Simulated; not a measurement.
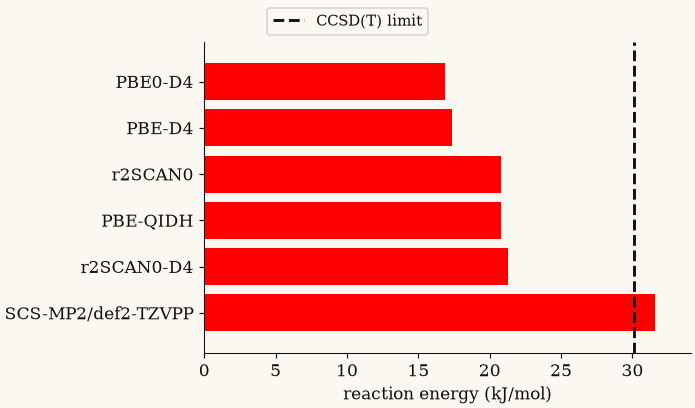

Electronic reaction energy of MgSiH₄O ([MgH][O][SiH3]) + H₂S (S) → MgH₂S ([MgH][SH]) + SiH₄O (O[SiH3]) (SMILES in brackets) at several levels (functionals in def2-TZVPP unless a basis is named), isolated molecules at PBE0-D4 triple-zeta geometries, minima by their frequencies, no zero-point or thermal terms. The line is frozen-core CCSD(T) at the basis limit (MP2 extrapolated from triple and quadruple zeta, plus CCSD(T) less MP2 in a smaller set). PBE-QIDH holds a correlation term that converges slowly with the basis, so part of the distance to the limit is basis error. No dispersion term is added to r2SCAN0 and PBE-QIDH. The distance of SCS-MP2/def2-TZVPP to the limit includes basis error.

**What do zero-point energy and temperature add?**

Zero-point change 6.5 kJ/mol; at 298.15 K and 1 bar the CCSD(T) limit plus thermal terms gives an enthalpy of reaction of 35.1 and a free energy of 30.7 kJ/mol (harmonic PBE0-D4 modes, ideal gas).

**What range do the values span, the line included?**

From 16.9 kJ/mol (PBE0-D4) to 31.6 kJ/mol (SCS-MP2/def2-TZVPP).

Known limits of this run: outer-core shells are correlated without core-valence functions, which makes the correlated values less sure.
